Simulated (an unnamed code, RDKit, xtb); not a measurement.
**C3H9FSi2: which of the isomers drawn lies lowest?**

Which of a sample of isomers of C3H9FSi2 is the most stable in the gas at 298.15 K, and what are its properties? The sample is small against all isomers, and the most stable one of this formula need not be in it.

Plan: many cheap relaxations first (GFN2-xTB), then density-functional screening, relaxation at B3LYP-D3(BJ)/def2-SVP, vibrations (at GFN2-xTB) and a final energy. The numbers are computed, not measured.

**1. Drawing up candidates**

Isomers were taken from a list of plausible structures; this is a sample, not all of them. That gives 14 candidates.

```
label                          SMILES     spin
 c189             F[Si@@H]1CCC[SiH2]1  singlet
 c248         C[Si@@H]1C[C@H]1[SiH2]F  singlet
 c252             C=C(CF)[SiH2][SiH3]  singlet
 c298           FC/C([SiH3])=C\[SiH3]  singlet
 c405           F/C([SiH3])=C\C[SiH3]  singlet
 c413           C=CC(F)([SiH3])[SiH3]  singlet
 c451  F[C@@H]1C[C@@H]([SiH3])[SiH2]1  singlet
 c452              F[SiH2][SiH2]C1CC1  singlet
 c543        F[C@@]1([SiH3])CC[SiH2]1  singlet
 c617             C=CC[Si@H](F)[SiH3]  singlet
 c690         C=C[SiH2][C@H](F)[SiH3]  singlet
 c735          F[C@H]1CC[SiH2][SiH2]1  singlet
 c779           F/C=C(\[SiH3])C[SiH3]  singlet
 c873               FC[SiH]1C[SiH2]C1  singlet
```

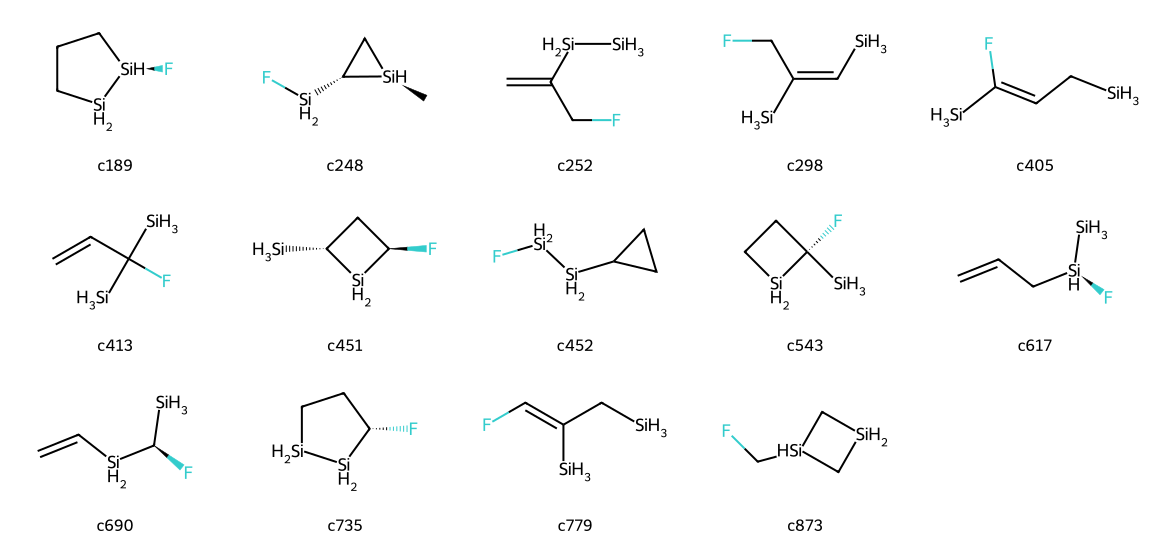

Structural formulas of the candidates.

Candidates are built by distance geometry, with a force field where one applies, in up to four conformers (letters a to d).

**2. Cheap relaxation of all starts**

All 35 starts are relaxed the same way. One of them, c405a (taken from a list of plausible isomers, embedded by distance geometry and MMFF94), in full:

Input file start.xyz:

```xyz
15
c405a
C      0.165788     1.113721     0.630599
C      0.276812    -0.044493    -0.107664
C      1.538299    -0.841154    -0.169578
F      1.232900     1.594494     1.294018
Si    -1.386124     2.091779     0.822773
Si     2.266718    -0.915979    -1.866427
H     -1.850388     2.162529     2.275687
H     -1.142990     3.484821     0.272953
H     -2.463247     1.492198     0.013292
H     -0.580745    -0.438622    -0.588193
H      2.310607    -0.439481     0.551105
H      1.295577    -1.793506     0.143765
H      3.515657    -1.778333    -1.830316
H      2.687788     0.487497    -2.362436
H      1.383309    -1.504371    -2.844324
```

Command:

```console
$ xtb start.xyz --gfn 2 --opt
```

What it wrote, shortened:

```text
* xtb version 6.7.1
[...]
          :  # basis functions                  45          :
[...]
          :  # electrons                        36          :
[...]
          :  Hamiltonian                  GFN2-xTB          :
[...]
          :  net charge                          0          :
          :  unpaired electrons                  0          :
[...]
   *** convergence criteria satisfied after 13 iterations ***
[...]
   *** GEOMETRY OPTIMIZATION CONVERGED AFTER 22 ITERATIONS ***
[...]
   *** convergence criteria satisfied after 3 iterations ***
[...]
         ::                     SUMMARY                     ::
         :::::::::::::::::::::::::::::::::::::::::::::::::::::
         :: total energy             -19.170226949899 Eh    ::
         :: gradient norm              0.000194849725 Eh/a0 ::
         :: HOMO-LUMO gap              3.968511831661 eV    ::
         ::.................................................::
         :: SCC energy               -19.377324970947 Eh    ::
         :: -> isotropic ES            0.036633383629 Eh    ::
         :: -> anisotropic ES          0.005053684858 Eh    ::
         :: -> anisotropic XC          0.004523655641 Eh    ::
         :: -> dispersion             -0.010353810251 Eh    ::
         :: repulsion energy           0.207098021047 Eh    ::
         :: add. restraining           0.000000000000 Eh    ::
         :: total charge               0.000000000000 e     ::
         :::::::::::::::::::::::::::::::::::::::::::::::::::::
[...]
        18        2.0000           -0.3772611             -10.2658 (HOMO)
        19                         -0.2314210              -6.2973 (LUMO)
[...]
     #   Z          covCN         q      C6AA      α(0)
     1   6          2.644     0.021    27.531     8.584
     2   6          2.925    -0.053    29.305     8.878
     3   6          3.703    -0.142    23.406     6.917
     4   9          0.793    -0.259    11.858     4.068
     5  14          3.647     0.440    99.023    19.080
     6  14          3.655     0.456    98.557    19.031
     7   1          0.918    -0.085     5.057     3.517
     8   1          0.918    -0.085     5.078     3.525
     9   1          0.919    -0.104     5.702     3.734
    10   1          0.926     0.023     2.692     2.566
    11   1          0.925     0.038     2.472     2.459
    12   1          0.924     0.025     2.654     2.548
    13   1          0.918    -0.095     5.381     3.628
    14   1          0.919    -0.087     5.120     3.539
[...]
     #   Z sym  total        # sym  WBO       # sym  WBO       # sym  WBO
 ---------------------------------------------------------------------------
     1   6      3.832 --     2      1.833     4      0.947     5      0.887
     2   6      3.991 --     1      1.833     3      1.068    10      0.971
     3   6      3.983 --     2      1.068    11      0.976    12      0.971
                             6      0.841
     4   9      1.058 --     1      0.947
     5  14      3.642 --     7      0.898     8      0.898     9      0.896
                             1      0.887
     6  14      3.593 --    14      0.900    15      0.899    13      0.895
                             3      0.841
     7   1      0.992 --     5      0.898
     8   1      0.992 --     5      0.898
     9   1      0.989 --     5      0.896
    10   1      0.999 --     2      0.971
[...]
molecular dipole:
                 x           y           z       tot (Debye)
 q only:       -0.394      -0.327      -0.609
   full:       -0.419      -0.454      -0.353       1.808
molecular quadrupole (traceless):
[...]
          | TOTAL ENERGY              -19.170226949899 Eh   |
          | GRADIENT NORM               0.000194849725 Eh/α |
          | HOMO-LUMO GAP               3.968511831661 eV   |
           -------------------------------------------------
[...]
```

Hardware: 4 threads of Arm Neoverse V1, shared host.

**3. What the search left**

35 of the 35 relaxations converged; 1 ended on a minimum already found. 34 distinct structures remain, the lowest 22 here:

```
label  start                    SMILES after     spin  energy (kcal/mol)
c189a  drawn             F[Si@@H]1CCC[SiH2]1  singlet                0.0
c452c  drawn              F[SiH2][SiH2]C1CC1  singlet               11.5
c452d  drawn              F[SiH2][SiH2]C1CC1  singlet               11.8
c452a  drawn              F[SiH2][SiH2]C1CC1  singlet               12.2
c452b  drawn              F[SiH2][SiH2]C1CC1  singlet               12.4
c617a  drawn             C=CC[Si@H](F)[SiH3]  singlet               18.1
c617c  drawn             C=CC[Si@H](F)[SiH3]  singlet               18.3
c617d  drawn             C=CC[Si@H](F)[SiH3]  singlet               18.5
c617b  drawn             C=CC[Si@H](F)[SiH3]  singlet               18.8
c248c  drawn         C[Si@@H]1C[C@H]1[SiH2]F  singlet               27.9
c248a  drawn         C[Si@@H]1C[C@H]1[SiH2]F  singlet               28.1
c248b  drawn         C[Si@@H]1C[C@H]1[SiH2]F  singlet               29.2
c735a  drawn          F[C@H]1CC[SiH2][SiH2]1  singlet               41.6
c779a  drawn           F/C=C(\[SiH3])C[SiH3]  singlet               47.8
c405a  drawn           F/C([SiH3])=C\C[SiH3]  singlet               48.7
c451b  drawn  F[C@@H]1C[C@@H]([SiH3])[SiH2]1  singlet               49.5
c451a  drawn  F[C@@H]1C[C@@H]([SiH3])[SiH2]1  singlet               49.6
c779b  drawn           F/C=C(\[SiH3])C[SiH3]  singlet               50.1
c543b  drawn        F[C@@]1([SiH3])CC[SiH2]1  singlet               50.4
c405b  drawn           F/C([SiH3])=C\C[SiH3]  singlet               50.8
c298b  drawn           FC/C([SiH3])=C\[SiH3]  singlet               52.0
c298a  drawn           FC/C([SiH3])=C\[SiH3]  singlet               52.5
```

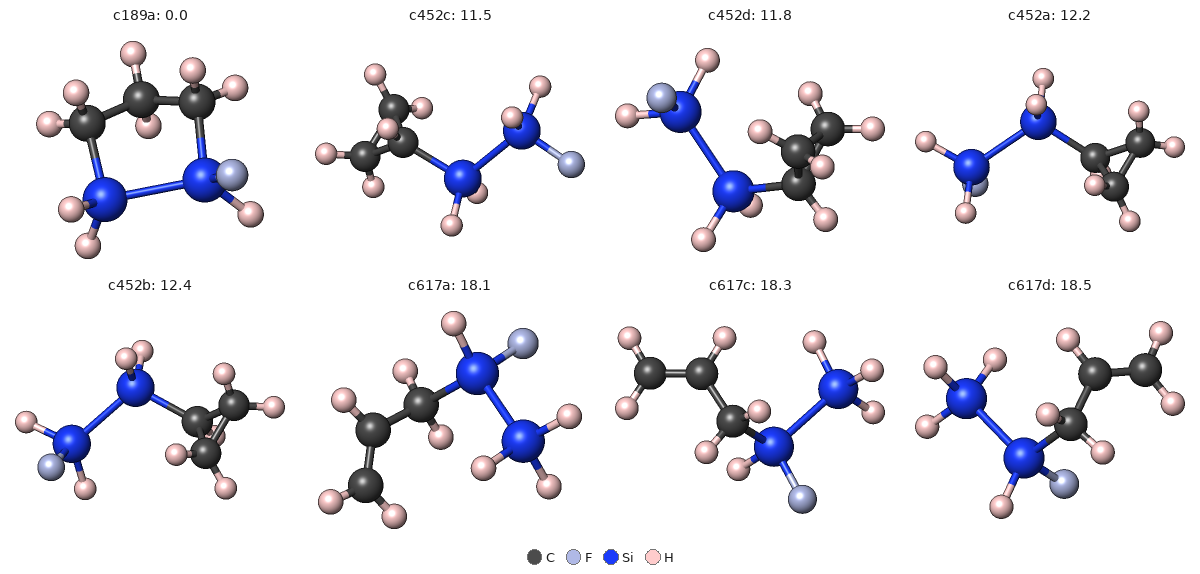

The 8 lowest minima that did not fall apart, with their GFN2-xTB energies in kcal/mol.

**4. Second filter: single points**

A choice of the minima (the low ones first, few conformers of a pattern, up to a cap) and the lowest that fell apart get a single point at r2SCAN-D4/def2-SVP on the tight-binding geometry, and one at HF/STO-3G for comparison. The lowest singlets are also tried as triplets at the same geometry (label ending in t). Within 30 kcal/mol but not screened, among others: c452a, c452b, c617d, c617b, c248b. The first, c189a:

Input file input.yaml:

```yaml
crystal:
  periodic: [false, false, false]
  atoms:
    - {symbol: C, position_ang: [0.484322, 0.367684, 1.329075]}
    - {symbol: C, position_ang: [0.893231, -0.593761, 0.209785]}
    - {symbol: C, position_ang: [0.334703, -0.155387, -1.148226]}
    - {symbol: F, position_ang: [-1.733630, 2.156187, 1.666340]}
    - {symbol: Si, position_ang: [-1.409442, 0.617918, 1.258408]}
    - {symbol: Si, position_ang: [-1.551700, 0.151396, -0.994517]}
    - {symbol: H, position_ang: [-2.114507, -0.108068, 2.310921]}
    - {symbol: H, position_ang: [0.984329, 1.327219, 1.177083]}
    - {symbol: H, position_ang: [0.835466, -0.016893, 2.286740]}
    - {symbol: H, position_ang: [0.519522, -1.594903, 0.444966]}
    - {symbol: H, position_ang: [1.984120, -0.661103, 0.156845]}
    - {symbol: H, position_ang: [0.579275, -0.903866, -1.902228]}
    - {symbol: H, position_ang: [0.834377, 0.766732, -1.453547]}
    - {symbol: H, position_ang: [-1.976548, 1.189593, -1.940539]}
    - {symbol: H, position_ang: [-2.287940, -1.074841, -1.330513]}
basis:
  gaussian: {orbitals: def2-SVP}
hamiltonian: {xc: r2scan, dispersion: d4}
scf: {lower_state_search: off}
```

Command:

```console
$ dft run input.yaml --threads 4 --pin off --max-ram 7830MiB --events-out events.jsonl --progress --plain --runs-dir runs
```

What it wrote, shortened:

```text
Warning: RAYON_NUM_THREADS=4 ignored (pool sized by the plan → 4); use --threads N
Functional definition: r2SCAN
  name "r2SCAN"
[...]
1536 factors; their error is unknown
[...]
mean field -21717.47779650 eV, -798.1025883861 hartree, gradient 6.2e-6 eV, S^2 0.000000; 0 other end points of the search recorded, 0 dependent functions left out
reference -21717.47780806 eV, -798.1025888111 hartree; 32, 32 occupied and 105, 105 virtual orbitals, 1536 factors
Total energy: -21717.57612210 eV, -798.1062017854 hartree
Checks for a lower state left out: stability, starts, cluster_reference, orbital_swaps, neighbouring_geometries, increment
```

It took 2 s on 4 threads of Arm Neoverse V1, shared host; peak memory 0.18 GiB.

Relative energies in kcal/mol, each column from its lowest structure that stays in one piece:

```
 label                   SMILES     spin  GFN2-xTB  HF/STO-3G  r2SCAN-D4/def2-SVP
 c189a      F[Si@@H]1CCC[SiH2]1  singlet       0.0        0.0                 0.0
 c248c  C[Si@@H]1C[C@H]1[SiH2]F  singlet      27.9       46.1                16.6
 c248a  C[Si@@H]1C[C@H]1[SiH2]F  singlet      28.1       46.2                17.2
 c617a      C=CC[Si@H](F)[SiH3]  singlet      18.1       47.7                23.4
 c617c      C=CC[Si@H](F)[SiH3]  singlet      18.3       47.8                23.7
 c452d       F[SiH2][SiH2]C1CC1  singlet      11.8       44.7                29.0
 c452c       F[SiH2][SiH2]C1CC1  singlet      11.5       44.9                30.3
c189at      F[Si@@H]1CCC[SiH2]1  triplet         –          –               113.9
c248ct  C[Si@@H]1C[C@H]1[SiH2]F  triplet         –          –               133.6
```

Measured from c189a, GFN2-xTB misplaces c452c by 19 kcal/mol against r2SCAN-D4/def2-SVP, so minima dropped on its energies alone could hide the lowest isomer.

**5. Relaxing the best candidates**

3 candidates are relaxed at B3LYP-D3(BJ)/def2-SVP (chosen among the lowest in one piece, one conformer a pattern). The first, c189a:

Changes to input.yaml since step 4:

```diff
@@ -20,3 +20,4 @@
   gaussian: {orbitals: def2-SVP}
-hamiltonian: {xc: r2scan, dispersion: d4}
-scf: {lower_state_search: off}
+hamiltonian: {xc: {name: B3LYP}, dispersion: d3bj}
+scf: {lower_state_search: "off"}
+relax: {f_tol: 0.006}
```

Command:

```console
$ dft run input.yaml --threads 4 --pin off --max-ram 7830MiB --events-out events.jsonl --progress --plain --runs-dir runs
```

What it wrote, shortened:

```text
Warning: RAYON_NUM_THREADS=4 ignored (pool sized by the plan → 4); use --threads N
[...]
Functional definition: B3LYP
  name "B3LYP"
[...]
1469 factors; integrals over basis functions are off by at most 4.2e-4 eV
[...]
mean field -21723.16302200 eV, -798.3115165696 hartree, gradient 4.2e-6 eV, S^2 0.000000; 0 other end points of the search recorded, 0 dependent functions left out
[...]
reference -21723.16329622 eV, -798.3115266471 hartree; 32, 32 occupied and 105, 105 virtual orbitals, 1469 factors
relax step   1: F+E_penalty+E_count = -21723.88273967 eV  Δ(F+E_penalty+E_count) = +0.000e0 eV  max|allowed force component| = 7.797e-1 eV/Å  Δτ_max = 0.0000 Å  (15 SCF iters, accepted)
[...]
relax step   4: F+E_penalty+E_count = -21724.01977206 eV  Δ(F+E_penalty+E_count) = -1.005e-3 eV  max|allowed force component| = 3.402e-2 eV/Å  Δτ_max = 0.0136 Å  (19 SCF iters, accepted)
[...]
Atom 6 at    -2.156169    -0.145621     2.235986 Å, force     0.000378     0.000562    -0.000167 eV/Å
Atom 7 at     0.991726     1.328814     1.209612 Å, force    -0.000277    -0.000598     0.000315 eV/Å
Atom 8 at     0.822389    -0.030513     2.332215 Å, force    -0.000072     0.000141    -0.000321 eV/Å
Atom 9 at     0.511563    -1.621460     0.427711 Å, force     0.000263     0.001003    -0.000084 eV/Å
Atom 10 at     1.995429    -0.712037     0.165729 Å, force    -0.000499     0.000585    -0.000440 eV/Å
Atom 11 at     0.610801    -0.858083    -1.959386 Å, force    -0.000292     0.000373     0.000292 eV/Å
Atom 12 at     0.810348     0.821421    -1.436621 Å, force    -0.000193    -0.000306     0.000157 eV/Å
Atom 13 at    -2.060509     1.187835    -1.919211 Å, force     0.000407    -0.000756    -0.000445 eV/Å
Atom 14 at    -2.287561    -1.143022    -1.255752 Å, force     0.000166     0.000525    -0.000297 eV/Å
Dipole moment:     0.274539    -0.283676    -0.098396 e Å
Checks for a lower state left out: stability, starts, cluster_reference, orbital_swaps, neighbouring_geometries, increment
```

Run time: 25 s. Hardware: 4 threads of Arm Neoverse V1, shared host; peak memory 0.34 GiB.

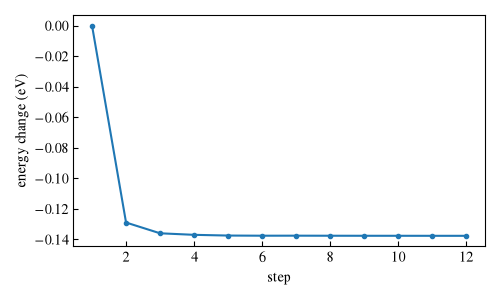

Energy along the run, all evaluated steps.

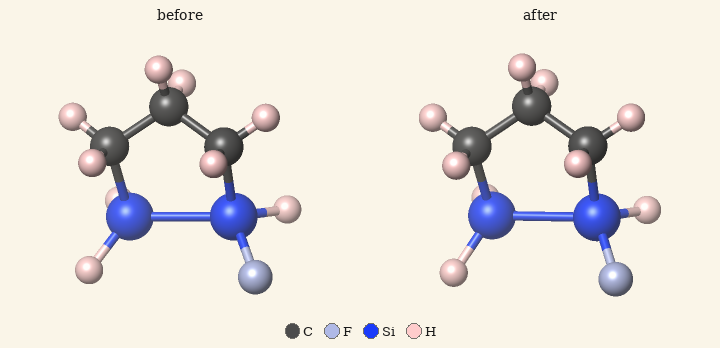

Before and after, at one scale.

After the run. Bond lengths: C1–C2 1.546 Å, C2–C3 1.546 Å, C1–Si5 1.899 Å, F4–Si5 1.640 Å, C3–Si6 1.914 Å, Si5–Si6 2.350 Å, Si5–H7 1.491 Å, C1–H8 1.106 Å, C1–H9 1.102 Å, C2–H10 1.106 Å, C2–H11 1.103 Å, C3–H12 1.102 Å, C3–H13 1.105 Å, Si6–H14 1.491 Å, Si6–H15 1.494 Å. Some angles: C1–C2–C3 112.1°, C2–C1–Si5 109.2°, C2–C3–Si6 108.8°, C1–Si5–F4 110.3°, C1–Si5–Si6 94.2°, F4–Si5–Si6 114.5°, C3–Si6–Si5 92.3°, C1–C2–H10 109.3°, C1–C2–H11 110.2°, C3–C2–H10 109.1°.

**6. Ranking at B3LYP-D3(BJ)/def2-SVP**

```
label     spin  r2SCAN-D4/def2-SVP (kcal/mol)  B3LYP-D3(BJ)/def2-SVP, relaxed (kcal/mol)  time
c189a  singlet                            0.0                                        0.0  25 s
c248c  singlet                           16.6                                       18.1  23 s
c617a  singlet                           23.4                                       18.9  46 s
```

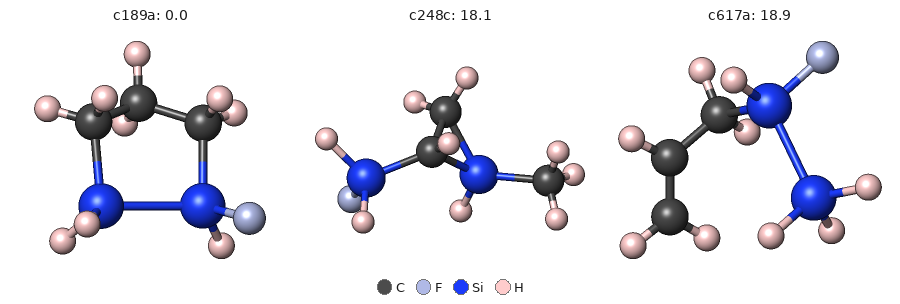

The relaxed structures, with energies at B3LYP-D3(BJ)/def2-SVP in kcal/mol.

**7. Vibrations and thermal terms**

The lowest few in one piece go on as finalists. In this search the thermal terms come from GFN2-xTB at its own nearest minimum. The first, c189a:

Input file start.xyz:

```xyz
15
c189a
C      0.496082     0.350684     1.351412
C      0.897678    -0.608876     0.207847
C      0.350316    -0.144538    -1.161589
F     -1.695182     2.243059     1.616505
Si    -1.372905     0.673559     1.267617
Si    -1.538427     0.126686    -1.011482
H     -2.156169    -0.145621     2.235986
H      0.991726     1.328814     1.209612
H      0.822389    -0.030513     2.332215
H      0.511563    -1.621460     0.427711
H      1.995429    -0.712037     0.165729
H      0.610801    -0.858083    -1.959386
H      0.810348     0.821421    -1.436621
H     -2.060509     1.187835    -1.919211
H     -2.287561    -1.143022    -1.255752
```

Command:

```console
$ xtb start.xyz --gfn 2 --ohess tight
```

What it wrote, shortened:

```text
* xtb version 6.7.1
[...]
          :  # basis functions                  45          :
[...]
          :  # electrons                        36          :
[...]
          :  Hamiltonian                  GFN2-xTB          :
[...]
          :  net charge                          0          :
          :  unpaired electrons                  0          :
[...]
   *** convergence criteria satisfied after 13 iterations ***
[...]
   *** GEOMETRY OPTIMIZATION CONVERGED AFTER 10 ITERATIONS ***
[...]
   *** convergence criteria satisfied after 3 iterations ***
[...]
         ::                     SUMMARY                     ::
         :::::::::::::::::::::::::::::::::::::::::::::::::::::
         :: total energy             -19.247902442779 Eh    ::
         :: gradient norm              0.000173332182 Eh/a0 ::
         :: HOMO-LUMO gap              4.104949031151 eV    ::
         ::.................................................::
         :: SCC energy               -19.440134958884 Eh    ::
         :: -> isotropic ES            0.036743219550 Eh    ::
         :: -> anisotropic ES          0.001478963505 Eh    ::
         :: -> anisotropic XC          0.006090634381 Eh    ::
         :: -> dispersion             -0.010887747883 Eh    ::
         :: repulsion energy           0.192232516104 Eh    ::
         :: add. restraining           0.000000000000 Eh    ::
         :: total charge               0.000000000000 e     ::
         :::::::::::::::::::::::::::::::::::::::::::::::::::::
[...]
        18        2.0000           -0.3612804              -9.8309 (HOMO)
        19                         -0.2104263              -5.7260 (LUMO)
[...]
molecular dipole:
                 x           y           z       tot (Debye)
 q only:       -0.429      -0.498      -0.284
   full:        0.175      -0.606      -0.251       1.726
molecular quadrupole (traceless):
[...]
          | TOTAL ENERGY              -19.247902442779 Eh   |
          | TOTAL ENTHALPY            -19.128569324621 Eh   |
          | TOTAL FREE ENERGY         -19.169858925550 Eh   |
          | GRADIENT NORM               0.000173309373 Eh/α |
[...]
```

**8. Thermal terms of the finalists**

As xtb prints them, at 298.15 K, with its own treatment of low modes:

```
label                   SMILES     spin  lowest mode (cm⁻¹)  zero-point (kcal/mol)  G − E (kcal/mol)
c189a      F[Si@@H]1CCC[SiH2]1  singlet                  77                   69.2              49.0
c248c  C[Si@@H]1C[C@H]1[SiH2]F  singlet                  41                   67.2              45.6
c617a      C=CC[Si@H](F)[SiH3]  singlet                  33                   65.1              42.8
```

**9. The final energy**

Single points at CCSD(T)/def2-SVP + MP2/def2-TZVPP - MP2/def2-SVP on the refined geometries decide the order.

c189a, CCSD(T)/def2-SVP:

Input file input.yaml:

```yaml
crystal:
  periodic: [false, false, false]
  atoms:
    - symbol: C
      position_ang: [0.496082, 0.350684, 1.351412]
    - symbol: C
      position_ang: [0.897678, -0.608876, 0.207847]
    - symbol: C
      position_ang: [0.350316, -0.144538, -1.161589]
    - symbol: F
      position_ang: [-1.695182, 2.243059, 1.616505]
    - symbol: Si
      position_ang: [-1.372905, 0.673559, 1.267617]
    - symbol: Si
      position_ang: [-1.538427, 0.126686, -1.011482]
    - symbol: H
      position_ang: [-2.156169, -0.145621, 2.235986]
    - symbol: H
      position_ang: [0.991726, 1.328814, 1.209612]
    - symbol: H
      position_ang: [0.822389, -0.030513, 2.332215]
    - symbol: H
      position_ang: [0.511563, -1.621460, 0.427711]
    - symbol: H
      position_ang: [1.995429, -0.712037, 0.165729]
    - symbol: H
      position_ang: [0.610801, -0.858083, -1.959386]
    - symbol: H
      position_ang: [0.810348, 0.821421, -1.436621]
    - symbol: H
      position_ang: [-2.060509, 1.187835, -1.919211]
    - symbol: H
      position_ang: [-2.287561, -1.143022, -1.255752]
basis:
  gaussian: {orbitals: def2-SVP}
magnetization: {spin_polarized: false, initial_magnetization: 0}
correlation: {method: ccsd_t, frozen_orbitals: {Si: 5, F: 1, H: 0, C: 1}}
```

Command:

```console
$ dft run input.yaml --threads 4 --pin off --max-ram 7830MiB --events-out events.jsonl --progress --plain --runs-dir runs
```

What it wrote, shortened:

```text
Warning: RAYON_NUM_THREADS=4 ignored (pool sized by the plan → 4); use --threads N
Functional definition: HF
  name "HF"
[...]
1367 factors; integrals over basis functions are off by at most 1.6e-3 eV
[...]
mean field -21656.43672479 eV, -795.8593703759 hartree, gradient 1.2e-6 eV, S^2 0.000000; 0 other end points of the search recorded, 0 dependent functions left out
14 core orbitals not correlated: weight in the atoms' cores, before any rotation towards them, 1.000 or more for the frozen orbitals, at most 0.000 for the correlated occupied ones
reference -21656.43672479 eV, -795.8593703759 hartree; 18, 18 occupied and 105, 105 virtual orbitals, 1367 factors
second order -21.82519662 eV of doubles, -0.00000000 eV of singles
cycle   1  -22.97969314 eV  change    -1.2e0 eV  update   1.1e-1
[...]
cycle   9  -23.71240630 eV  change   -2.9e-6 eV  update   1.6e-5
perturbative correction -0.66948509 eV, -0.0246031232 hartree
Total energy: -21680.81861618 eV, -796.7553883578 hartree
```

Run time: 19 s. Hardware: 4 threads of Arm Neoverse V1, shared host; peak memory 0.97 GiB.

[end of part 1 of 2]
